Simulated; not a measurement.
# Electron transmission: Rh chain with one C atom in line

The transmission of a Rh chain with one C atom in line, at zero bias (PBE). The grey steps count the channels that the perfect lead has open at each energy, the most that could pass. The atoms stand where they were built, without relaxation. Both spins are treated alike.

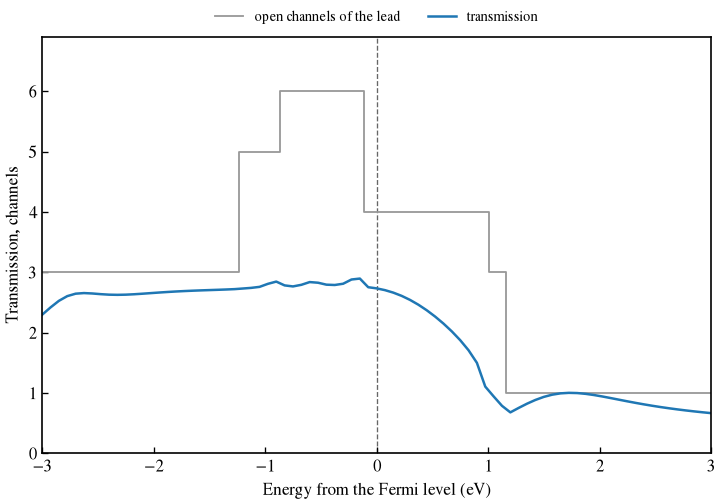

At the Fermi level the lead offers four channels for each spin, of which 2.73 get through. That makes a conductance of 2.73 G₀ (G₀ = 2e²/h). The leads are straight, evenly spaced chains, which a free chain of such atoms needn't be.

Values given without a source come from calculations.

Run time: 38 min on 2 threads of Arm Neoverse V2, shared host (SCF and transmission, PBE, Rh14C, 15 atoms, k-mesh 1×1×3, cutoff 420 eV).
